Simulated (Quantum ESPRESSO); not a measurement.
# CaF2, fluorite type, strained in the (001) plane: a series in biaxial strain in the plane, part 3 of 5

Aim: how the results for CaF2, fluorite type, strained in the (001) plane change with biaxial strain in the plane.

Quantum ESPRESSO 7.5; plane-wave DFT, PBE, GBRV ultrasoft pseudopotentials.

So far. Step 2 (Variable-cell relaxation of the reference):  The last row is no step: it is a fresh SCF in the final cell with a new plane-wave basis, -0 meV from the row before. Step 3 (Variable-cell relaxation, -4 %):  The last row is no step: it is a fresh SCF in the final cell with a new plane-wave basis, -0 meV from the row before.

## Step 5: Complex bands with pwcond.x, -4 %

Level of this step: complex band structure by pwcond; plane-wave DFT, PBE, GBRV ultrasoft pseudopotentials (Quantum ESPRESSO).

pwcond with ikind = 0 solves for the decaying states at each energy.

Contents of m0.cbs.in:

```
&inputcond
  outdir = './out'
  prefixl = 'm0.scf'
  band_file = 'm0.cbs'
  ikind = 0
  ewind = 4.0
  epsproj = 1e-05
  nz1 = 7
  energy0 = 9.45
  denergy = -0.15
/
3
  0.00000000 0.00000000 1.00000000
  0.50000000 0.00000000 1.00000000
  0.50000000 0.50000000 1.00000000
71
```

On the command line:

```
> OMP_NUM_THREADS=1 mpirun -n 4 pwcond.x -in m0.cbs.in > m0.cbs.out
```

The program printed:

```text
[banner, memory and clock lines left out]
Program PWCOND v.7.5 starts

          URL

     ./out/m0.scf.save/

     IMPORTANT: XC functional enforced from input :
     Exchange-correlation= PBE
                           (   1   4   3   4   0   0   0)
     Any further DFT definition will be discarded
     Please, verify this is what you really want

     Check: negative core charge=   -0.000001
     Reading collected, re-writing distributed wavefunctions

===== INPUT FILE containing the left lead =====

     GEOMETRY:

     lattice parameter (alat)  =       7.0670  a.u.
     the volume                =     531.7777 (a.u.)^3
     the cross section         =      49.9425 (a.u.)^2
     l of the unit cell        =       1.5067 (alat)
     number of atoms/cell      =            6
     number of atomic types    =            2

     crystal axes: (cart. coord. in units of alat)
               a(1) = (  1.0000  0.0000  0.0000 )
               a(2) = (  0.0000  1.0000  0.0000 )
               a(3) = (  0.0000  0.0000  1.5067 )

   Cartesian axes

     site n.     atom                  positions (alat units)
          1        Ca     tau(  1)=(  0.0000  0.0000  1.5067  )
          2        F      tau(  2)=(  0.5000  0.0000  0.3767  )
          3        F      tau(  3)=(  0.0000  0.5000  0.3767  )
          4        Ca     tau(  4)=(  0.5000  0.5000  0.7533  )
          5        F      tau(  5)=(  0.5000  0.0000  1.1300  )
          6        F      tau(  6)=(  0.0000  0.5000  1.1300  )

     nr1s                      =           30
     nr2s                      =           30
     nr3s                      =           45
     nr1sx                     =           30
     nr2sx                     =           30
     nr3sx                     =           45
     nr1                       =           32
     nr2                       =           32
     nr3                       =           48
     nr1x                      =           32
     nr2x                      =           32
     nr3x                      =           48

 _______________________________
  Radii of nonlocal spheres:

     type       ibeta     ang. mom.          radius (alat units)
       Ca         1         0                    0.2847
       Ca         2         0                    0.2847
       Ca         3         1                    0.2847
       Ca         4         1                    0.2847
       Ca         5         2                    0.2847
       Ca         6         2                    0.2847
       F          1         0                    0.1998
       F          2         0                    0.1998
       F          3         1                    0.1998
       F          4         1                    0.1998
----- General information -----

----- Complex band structure calculation -----

     nrx                       =           30
     nry                       =           30
     nz1                       =            7

     energy0               =         9.4E+00
     denergy               =        -1.5E-01
     nenergy               =         71
     ecut2d                =         4.0E+01
     ewind                 =         4.0E+00
     epsproj               =         1.0E-05

     number of k_|| points=    3
                       cryst. coord.
        k(    1) = (   0.0000000   0.0000000), wk =   0.3333333
        k(    2) = (   0.5000000   0.0000000), wk =   0.3333333
        k(    3) = (   0.5000000   0.5000000), wk =   0.3333333
----- Information about left lead -----

     nocros                   =           18
     noins                    =           50
     norb                     =           86
     norbf                    =           86
     nrz                      =           45

      iorb      type   ibeta   ang. mom.   m       position (alat)
        1        1       1        0        1   taunew(   1)=(  0.0000  0.0000  0.0000)
        2        1       2        0        1   taunew(   2)=(  0.0000  0.0000  0.0000)
        3        1       3        1        1   taunew(   3)=(  0.0000  0.0000  0.0000)
        4        1       3        1        2   taunew(   4)=(  0.0000  0.0000  0.0000)
        5        1       3        1        3   taunew(   5)=(  0.0000  0.0000  0.0000)
        6        1       4        1        1   taunew(   6)=(  0.0000  0.0000  0.0000)
        7        1       4        1        2   taunew(   7)=(  0.0000  0.0000  0.0000)
        8        1       4        1        3   taunew(   8)=(  0.0000  0.0000  0.0000)
        9        1       5        2        1   taunew(   9)=(  0.0000  0.0000  0.0000)
       10        1       5        2        2   taunew(  10)=(  0.0000  0.0000  0.0000)
       11        1       5        2        3   taunew(  11)=(  0.0000  0.0000  0.0000)
       12        1       5        2        4   taunew(  12)=(  0.0000  0.0000  0.0000)
       13        1       5        2        5   taunew(  13)=(  0.0000  0.0000  0.0000)
       14        1       6        2        1   taunew(  14)=(  0.0000  0.0000  0.0000)
       15        1       6        2        2   taunew(  15)=(  0.0000  0.0000  0.0000)
       16        1       6        2        3   taunew(  16)=(  0.0000  0.0000  0.0000)
       17        1       6        2        4   taunew(  17)=(  0.0000  0.0000  0.0000)
       18        1       6        2        5   taunew(  18)=(  0.0000  0.0000  0.0000)
       19        2       1        0        1   taunew(  19)=(  0.5000  0.0000  0.3767)
       20        2       2        0        1   taunew(  20)=(  0.5000  0.0000  0.3767)
       21        2       3        1        1   taunew(  21)=(  0.5000  0.0000  0.3767)
       22        2       3        1        2   taunew(  22)=(  0.5000  0.0000  0.3767)
       23        2       3        1        3   taunew(  23)=(  0.5000  0.0000  0.3767)
       24        2       4        1        1   taunew(  24)=(  0.5000  0.0000  0.3767)
       25        2       4        1        2   taunew(  25)=(  0.5000  0.0000  0.3767)
       26        2       4        1        3   taunew(  26)=(  0.5000  0.0000  0.3767)
       27        2       1        0        1   taunew(  27)=(  0.0000  0.5000  0.3767)
       28        2       2        0        1   taunew(  28)=(  0.0000  0.5000  0.3767)
       29        2       3        1        1   taunew(  29)=(  0.0000  0.5000  0.3767)
       30        2       3        1        2   taunew(  30)=(  0.0000  0.5000  0.3767)
       31        2       3        1        3   taunew(  31)=(  0.0000  0.5000  0.3767)
       32        2       4        1        1   taunew(  32)=(  0.0000  0.5000  0.3767)
       33        2       4        1        2   taunew(  33)=(  0.0000  0.5000  0.3767)
       34        2       4        1        3   taunew(  34)=(  0.0000  0.5000  0.3767)
       35        1       1        0        1   taunew(  35)=(  0.5000  0.5000  0.7533)
       36        1       2        0        1   taunew(  36)=(  0.5000  0.5000  0.7533)
       37        1       3        1        1   taunew(  37)=(  0.5000  0.5000  0.7533)
       38        1       3        1        2   taunew(  38)=(  0.5000  0.5000  0.7533)
       39        1       3        1        3   taunew(  39)=(  0.5000  0.5000  0.7533)
       40        1       4        1        1   taunew(  40)=(  0.5000  0.5000  0.7533)
       41        1       4        1        2   taunew(  41)=(  0.5000  0.5000  0.7533)
       42        1       4        1        3   taunew(  42)=(  0.5000  0.5000  0.7533)
       43        1       5        2        1   taunew(  43)=(  0.5000  0.5000  0.7533)
       44        1       5        2        2   taunew(  44)=(  0.5000  0.5000  0.7533)
       45        1       5        2        3   taunew(  45)=(  0.5000  0.5000  0.7533)
       46        1       5        2        4   taunew(  46)=(  0.5000  0.5000  0.7533)
       47        1       5        2        5   taunew(  47)=(  0.5000  0.5000  0.7533)
       48        1       6        2        1   taunew(  48)=(  0.5000  0.5000  0.7533)
       49        1       6        2        2   taunew(  49)=(  0.5000  0.5000  0.7533)
       50        1       6        2        3   taunew(  50)=(  0.5000  0.5000  0.7533)
       51        1       6        2        4   taunew(  51)=(  0.5000  0.5000  0.7533)
       52        1       6        2        5   taunew(  52)=(  0.5000  0.5000  0.7533)
       53        2       1        0        1   taunew(  53)=(  0.5000  0.0000  1.1300)
       54        2       2        0        1   taunew(  54)=(  0.5000  0.0000  1.1300)
       55        2       3        1        1   taunew(  55)=(  0.5000  0.0000  1.1300)
       56        2       3        1        2   taunew(  56)=(  0.5000  0.0000  1.1300)
       57        2       3        1        3   taunew(  57)=(  0.5000  0.0000  1.1300)
       58        2       4        1        1   taunew(  58)=(  0.5000  0.0000  1.1300)
       59        2       4        1        2   taunew(  59)=(  0.5000  0.0000  1.1300)
       60        2       4        1        3   taunew(  60)=(  0.5000  0.0000  1.1300)
       61        2       1        0        1   taunew(  61)=(  0.0000  0.5000  1.1300)
       62        2       2        0        1   taunew(  62)=(  0.0000  0.5000  1.1300)
       63        2       3        1        1   taunew(  63)=(  0.0000  0.5000  1.1300)
       64        2       3        1        2   taunew(  64)=(  0.0000  0.5000  1.1300)
       65        2       3        1        3   taunew(  65)=(  0.0000  0.5000  1.1300)
       66        2       4        1        1   taunew(  66)=(  0.0000  0.5000  1.1300)
       67        2       4        1        2   taunew(  67)=(  0.0000  0.5000  1.1300)
       68        2       4        1        3   taunew(  68)=(  0.0000  0.5000  1.1300)
       69        1       1        0        1   taunew(  69)=(  0.0000  0.0000  1.5067)
       70        1       2        0        1   taunew(  70)=(  0.0000  0.0000  1.5067)
       71        1       3        1        1   taunew(  71)=(  0.0000  0.0000  1.5067)
       72        1       3        1        2   taunew(  72)=(  0.0000  0.0000  1.5067)
       73        1       3        1        3   taunew(  73)=(  0.0000  0.0000  1.5067)
       74        1       4        1        1   taunew(  74)=(  0.0000  0.0000  1.5067)
       75        1       4        1        2   taunew(  75)=(  0.0000  0.0000  1.5067)
       76        1       4        1        3   taunew(  76)=(  0.0000  0.0000  1.5067)
       77        1       5        2        1   taunew(  77)=(  0.0000  0.0000  1.5067)
       78        1       5        2        2   taunew(  78)=(  0.0000  0.0000  1.5067)
       79        1       5        2        3   taunew(  79)=(  0.0000  0.0000  1.5067)
       80        1       5        2        4   taunew(  80)=(  0.0000  0.0000  1.5067)
       81        1       5        2        5   taunew(  81)=(  0.0000  0.0000  1.5067)
       82        1       6        2        1   taunew(  82)=(  0.0000  0.0000  1.5067)
       83        1       6        2        2   taunew(  83)=(  0.0000  0.0000  1.5067)
       84        1       6        2        3   taunew(  84)=(  0.0000  0.0000  1.5067)
       85        1       6        2        4   taunew(  85)=(  0.0000  0.0000  1.5067)
       86        1       6        2        5   taunew(  86)=(  0.0000  0.0000  1.5067)
 ngper, shell number =          161          25
 ngper, n2d =          161         128
---  E-Ef =    9.4500000  k =    0.0000000   0.0000000
---  ie =          1  ik =          1
 Nchannels of the left tip =            3
 Right moving states:
   k1(2pi/a)   k2(2pi/a)   E-Ef (eV)
   0.1990791  -0.0000000   9.4500000
   0.2659661  -0.0000000   9.4500000
   0.4609991   0.0000000   9.4500000
 Left moving states:
   k1(2pi/a)   k2(2pi/a)   E-Ef (eV)
  -0.1990791  -0.0000000   9.4500000
  -0.2659661  -0.0000000   9.4500000
  -0.4609991   0.0000000   9.4500000

---  E-Ef =    9.3000000  k =    0.0000000   0.0000000
---  ie =          2  ik =          1
 Nchannels of the left tip =            2
 Right moving states:
   k1(2pi/a)   k2(2pi/a)   E-Ef (eV)
   0.1105628  -0.0000000   9.3000000
   0.4236853   0.0000000   9.3000000
 Left moving states:
   k1(2pi/a)   k2(2pi/a)   E-Ef (eV)
  -0.1105628  -0.0000000   9.3000000
  -0.4236853   0.0000000   9.3000000
[... further energies and points left out ...]
---  E-Ef =   -0.9000000  k =    0.5000000   0.5000000
---  ie =         70  ik =          3
 Nchannels of the left tip =            2
 Right moving states:
   k1(2pi/a)   k2(2pi/a)   E-Ef (eV)
  -0.1805445   0.0000000  -0.9000000
  -0.1805445   0.0000000  -0.9000000
 Left moving states:
   k1(2pi/a)   k2(2pi/a)   E-Ef (eV)
   0.1805445   0.0000000  -0.9000000
   0.1805445   0.0000000  -0.9000000

---  E-Ef =   -1.0500000  k =    0.5000000   0.5000000
---  ie =         71  ik =          3
 Nchannels of the left tip =            2
 Right moving states:
   k1(2pi/a)   k2(2pi/a)   E-Ef (eV)
  -0.3219122   0.0000000  -1.0500000
  -0.3219122   0.0000000  -1.0500000
 Left moving states:
   k1(2pi/a)   k2(2pi/a)   E-Ef (eV)
   0.3219122   0.0000000  -1.0500000
   0.3219122   0.0000000  -1.0500000

Note: The following floating-point exceptions are signalling: IEEE_UNDERFLOW_FLAG
Note: The following floating-point exceptions are signalling: IEEE_UNDERFLOW_FLAG
Note: The following floating-point exceptions are signalling: IEEE_UNDERFLOW_FLAG
Note: The following floating-point exceptions are signalling: IEEE_UNDERFLOW_FLAG
```

The job ended after 3 min (4 MPI ranks of Arm Neoverse V1, shared host; peak memory 0.26 GiB; 12 min of CPU time).

K across = (0, 0) in the cell's reciprocal vectors; values within 0.0025 1/Å of each other count once, columns are sorted by size at each energy, a dash where no further value was kept. Table of Im kz of the slowest decaying states by energy, zero at the highest filled level of the SCF mesh:

```tsv
energy (eV)	decay 1 (Å⁻¹)	decay 2 (Å⁻¹)	decay 3 (Å⁻¹)
-1.050	0.481	0.935	1.36
-0.450	0.195	0.237	0.707
0.000	0.268	0.318	0.626
0.450	0.384	0.39	0.811
1.050	0.452	0.476	0.931
1.500	0.483	0.523	0.989
1.950	0.505	0.557	1.03
2.550	0.522	0.591	1.07
3.000	0.527	0.608	1.10
3.450	0.526	0.619	1.08
4.050	0.515	0.627	1.02
4.500	0.499	0.627	0.982
4.950	0.476	0.624	0.935
5.550	0.431	0.612	0.864
6.000	0.384	0.597	0.802
6.450	0.319	0.577	0.73
7.050	0.167	0.539	0.605
7.500	0.467	0.501	0.764
7.950	0.168	0.45	0.709
8.550	0.184	0.349	0.601
9.000	0.212	0.228	0.476
```

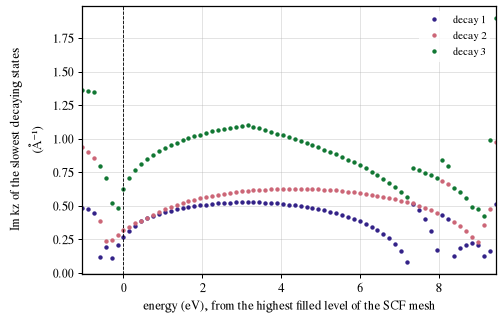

Im kz of the slowest decaying states against energy.

K across = (1/2, 0) in the cell's reciprocal vectors; values within 0.0025 1/Å of each other count once, columns are sorted by size at each energy, a dash where no further value was kept. The Im kz of the slowest decaying states by energy, zero at the highest filled level of the SCF mesh:

```tsv
energy (eV)	decay 1 (Å⁻¹)	decay 2 (Å⁻¹)	decay 3 (Å⁻¹)
-1.05	0.092	0.095	0.272
0.00	0.414	0.7	0.797
1.05	0.595	0.871	0.972
1.95	0.672	0.946	1.05
3.00	0.72	0.994	1.09
4.05	0.74	1.01	1.08
4.95	0.738	1.01	1.05
6.00	0.708	0.982	0.992
7.05	0.63	0.917	0.943
7.95	0.498	0.864	0.889
9.00	0.619	0.686	0.999
```

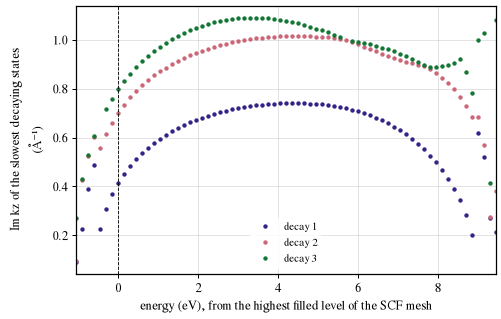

Im kz of the slowest decaying states against energy.

K across = (1/2, 1/2) in the cell's reciprocal vectors; values within 0.0025 1/Å of each other count once, columns are sorted by size at each energy, a dash where no further value was kept. The Im kz of the slowest decaying states by energy, zero at the highest filled level of the SCF mesh:

```tsv
energy (eV)	decay 1 (Å⁻¹)	decay 2 (Å⁻¹)	decay 3 (Å⁻¹)
-1.050	0.568	1.00	1.85
-0.450	0.404	0.56	0.682
0.000	0.558	0.741	1.78
0.450	0.652	0.772	0.787
1.050	0.738	0.833	0.994
1.500	0.784	0.859	1.08
1.950	0.821	0.879	1.15
2.550	0.859	0.898	1.20
3.000	0.882	0.906	1.23
3.450	0.901	0.91	1.25
4.050	0.906	0.922	1.27
4.500	0.896	0.934	1.28
4.950	0.88	0.945	1.28
5.550	0.844	0.957	1.28
6.000	0.805	0.965	1.27
6.450	0.75	0.973	1.23
7.050	0.644	0.982	1.19
7.500	0.516	0.989	1.17
7.950	0.222	0.226	0.996
8.550	0.357	1.00	1.03
9.000	0.415	0.783	1.01
```

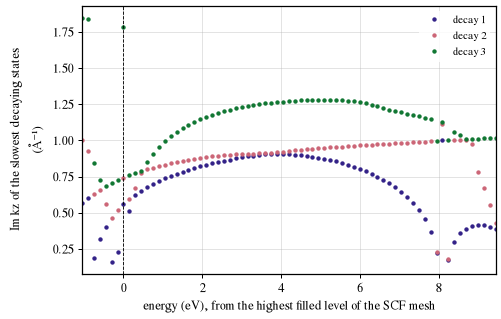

Im kz of the slowest decaying states against energy.

(Continued in part 4 of 5.)

[Logs are printed without paths, hosts, clocks, repeated set-up lines and the standing remarks that a program may print on its own settings, such as how far it seeks lower states.]

[Hosts, paths, dates, database ids (printed as entryN), source tags and the programs' standing remarks are cut or masked in the printed files.]

[Maps of the electrostatic potential energy from the unnamed code leave out the sawtooth potential of an applied field or a dipole correction, so their vacuum need not be flat; planar profiles and work functions include it.]
